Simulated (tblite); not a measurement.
**Ga2H4Cl2 (SMILES [Cl+]1[GaH2-][Cl+][GaH2-]1) at IPEA1-xTB**

Aim: the energy difference between two shapes of Ga2H4Cl2 at IPEA1-xTB, from 2 runs. 

The calculation is run with tblite 0.8.0.

6 further runs of the same task are left out: 6 set aside as unsound or not needed.

## Step 1: Starting point

The species is Ga2H4Cl2 (8 atoms), meant as a singlet with charge 0. SMILES: `[Cl+]1[GaH2-][Cl+][GaH2-]1`. The shape is that of a PBE0-D4/def2-TZVP optimisation.

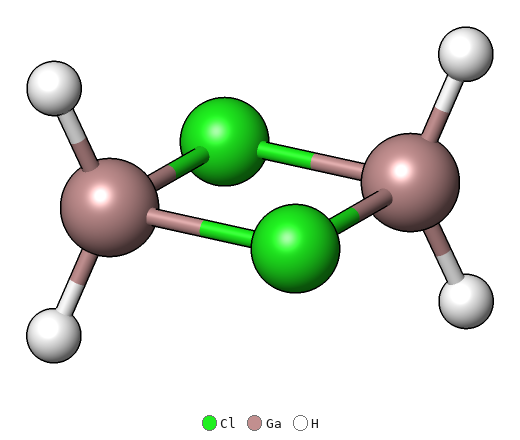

Viewed from a chosen angle; chlorine green, gallium pink, hydrogen white.

## Step 2: Energy and gradient at IPEA1-xTB

File calc.py:

```python
import json
import numpy as np
from ase.io.zmatrix import parse_zmatrix
from tblite.ase import TBLite
from ase.units import Hartree
from ase.units import Debye

system = parse_zmatrix("""
Cl
Ga 1 2.360946
Cl 2 2.36098 1 90.24316
Ga 1 2.360942 2 89.75815 3 -0.07933
H 2 1.552229 1 106.25852 4 106.94822
H 2 1.552332 5 133.24865 3 132.42553
H 4 1.552308 1 106.25725 2 -106.94524
H 4 1.552203 7 133.24952 3 -132.4246
""")
start = system.get_positions()

system.calc = TBLite(method="IPEA1-xTB", max_iterations=80, mixer_damping=0.2, guess="eeq")
print(f"Potential energy: {system.get_potential_energy() / Hartree:.6f} Eh")
print(f"Dipole: {np.linalg.norm(system.get_dipole_moment()) / Debye:.4f} D")
for a, q in zip(system, system.get_charges()):
    print(f"{a.symbol}{a.index + 1} {q:+.4f}")
print("Forces (eV/angstrom):")
for a, F in zip(system, system.get_forces()):
    print(f"{a.symbol:<2} {F[0]:11.6f} {F[1]:11.6f} {F[2]:11.6f}")
json.dump(dict(energy=system.get_potential_energy(), forces=system.get_forces().tolist(), dipole=system.get_dipole_moment().tolist(), charges=system.get_charges().tolist(),
               symbols=system.get_chemical_symbols(), start=start.tolist(), final=system.positions.tolist()), open("results.json", "w"))
```

On the command line:

```console
$ python calc.py
```

The log of the run:

```text
------------------------------------------------------------
  cycle        total energy    energy error   density error
------------------------------------------------------------
      1     -14.11160964306  -1.4161899E+01   3.0576288E-01
      2     -14.11589476658  -4.2851235E-03   2.3973336E-01
      3     -14.11870449213  -2.8097256E-03   3.0768071E-02
      4     -14.11962625293  -9.2176080E-04   4.4439879E-03
      5     -14.11964325805  -1.7005122E-05   2.2971870E-03
      6     -14.11964781540  -4.5573448E-06   1.2456240E-03
      7     -14.11964880624  -9.9084711E-07   6.2908043E-05
      8     -14.11964881245  -6.2079533E-09   5.6519028E-06
------------------------------------------------------------

 total:                                   0.004 sec
Potential energy: -14.119649 Eh
Dipole: 0.0031 D
Cl1 -0.0872
Ga2 +0.1338
Cl3 -0.0872
Ga4 +0.1338
H5 -0.0233
H6 -0.0233
H7 -0.0233
H8 -0.0233
Forces (eV/angstrom):
Cl    0.631758    0.629100    0.000939
Ga   -0.074827    0.075497   -0.002382
Cl   -0.632048   -0.629319    0.000889
Ga    0.075571   -0.075415    0.001275
H    -0.154500    0.155063   -0.555302
H    -0.155061    0.155675    0.557279
H     0.154016   -0.154794   -0.557163
H     0.155091   -0.155806    0.554465
```

Run time: 0.42 s. Hardware: 1 thread of Intel Xeon 6975P-C (Granite Rapids), shared host.

## Step 3: The distorted shape

File script.py:

```python
# IPEA1-xTB energy and gradient with ASE
import json
import numpy as np
from ase.io.zmatrix import parse_zmatrix
from tblite.ase import TBLite
from ase.units import kcal, mol as mol_
from ase.units import Debye

system = parse_zmatrix("""
Cl
Ga 1 2.365659
Cl 2 2.563275 1 91.6441
Ga 1 2.393557 2 89.02217 3 -5.4459
H 2 1.558515 1 103.31786 4 92.07178
H 2 1.418853 5 142.7355 1 -133.41179
H 4 1.490884 1 112.11034 2 -108.48049
H 4 1.649109 7 123.42714 3 -125.76658
""")
start = system.get_positions()

system.calc = TBLite(
    method="IPEA1-xTB",
    multiplicity=1,
    max_iterations=80,
    mixer_damping=0.2,
    guess="eeq",
)
print(f"Potential energy: {system.get_potential_energy() / (kcal / mol_):.6f} kcal/mol")
print(f"Dipole: {np.linalg.norm(system.get_dipole_moment()) / Debye:.4f} D")
for a, q in zip(system, system.get_charges()):
    print(f"{a.symbol}{a.index + 1} {q:+.4f}")
print("Forces (eV/angstrom):")
for a, F in zip(system, system.get_forces()):
    print(f"{a.symbol:<2} {F[0]:11.6f} {F[1]:11.6f} {F[2]:11.6f}")
json.dump(dict(energy=system.get_potential_energy(), forces=system.get_forces().tolist(), dipole=system.get_dipole_moment().tolist(), charges=system.get_charges().tolist(),
               symbols=system.get_chemical_symbols(), start=start.tolist(), final=system.positions.tolist()), open("results.json", "w"))
```

On the command line:

```console
$ python script.py
```

The log of the run:

```text
------------------------------------------------------------
  cycle        total energy    energy error   density error
------------------------------------------------------------
      1     -14.08823719075  -1.4155241E+01   2.9804907E-01
      2     -14.09195540527  -3.7182145E-03   2.3418388E-01
      3     -14.09417015301  -2.2147477E-03   2.8755783E-02
      4     -14.09503856491  -8.6841190E-04   4.9902371E-03
      5     -14.09506398114  -2.5416235E-05   2.4784463E-03
      6     -14.09506981897  -5.8378285E-06   1.2473995E-03
      7     -14.09507002084  -2.0187101E-07   2.7204985E-04
      8     -14.09507008340  -6.2552958E-08   6.6528125E-05
      9     -14.09507008836  -4.9664362E-09   1.3435302E-05
------------------------------------------------------------

 total:                                   0.004 sec
Potential energy: -8844.790016 kcal/mol
Dipole: 1.6861 D
Cl1 -0.0829
Ga2 +0.1529
Cl3 -0.1305
Ga4 +0.1313
H5 -0.0195
H6 +0.0007
H7 -0.0136
H8 -0.0384
Forces (eV/angstrom):
Cl    0.646539    1.014773    0.168316
Ga   -1.270652    2.131569    4.079667
Cl   -1.231967   -1.469865    0.037419
Ga    0.161066    0.268527   -2.827235
H    -0.043721   -0.037988   -0.734862
H     0.989318   -1.050561   -3.266879
H    -0.079578    0.033408    0.975316
H     0.828995   -0.889863    1.568258
```

Run time: 0.42 s. Hardware: 1 thread of Intel Xeon 6975P-C (Granite Rapids), shared host.

## Step 4: What came out

At IPEA1-xTB:

| quantity | value |
| --- | --- |
| first shape: total energy | -14.11965 Eh |
| first shape: dipole moment | 0.00 D |
| first shape: largest force on an atom | 0.892 eV/Å |
| distorted shape: total energy | -14.09507 Eh |
| distorted shape: dipole moment | 1.69 D |
| distorted shape: largest force on an atom | 4.775 eV/Å |
| energy change with the atoms displaced | 0.669 eV |

**Reading.** With the atoms displaced the energy rises by 0.67 eV (15.4 kcal/mol). The first shape isn't relaxed at this level, so the change isn't measured from a minimum. The largest force (first shape) is 0.89 eV/Å: the shape isn't a stationary point for this species at this level. Mulliken charges (distorted shape) run from -0.13 on Cl3 to +0.15 on Ga2.
